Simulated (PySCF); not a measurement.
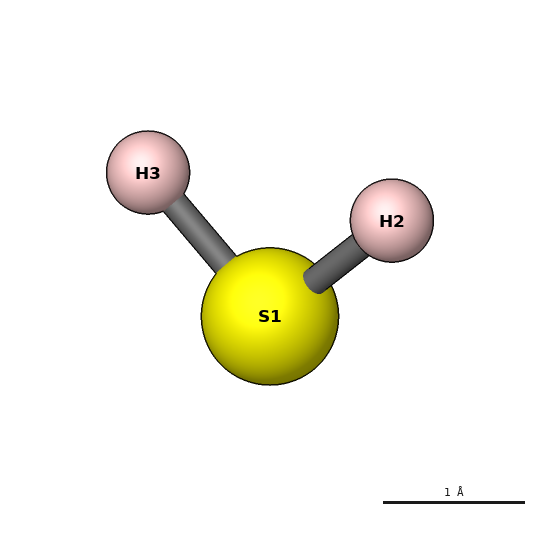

Orthographic view with a scale bar. The geometry was computed by an optimisation with PBE0-D4/def2-TZVP. No frequency run is at hand to confirm it as a minimum.

Give an XYZ file in the frame of the picture: x to the right, y up, z towards the viewer, origin at the mean of the atomic positions.

```xyz
3
H2S
S    0.00  -0.57  -0.25
H    0.87   0.11   0.52
H   -0.87   0.46  -0.27
```

Timing: the PBE0-D4/def2-TZVP relaxation behind this (3 atoms in its input) needed 2.3 s of wall time on 4 threads of Arm Neoverse V2. The host was shared, so the time is rough.
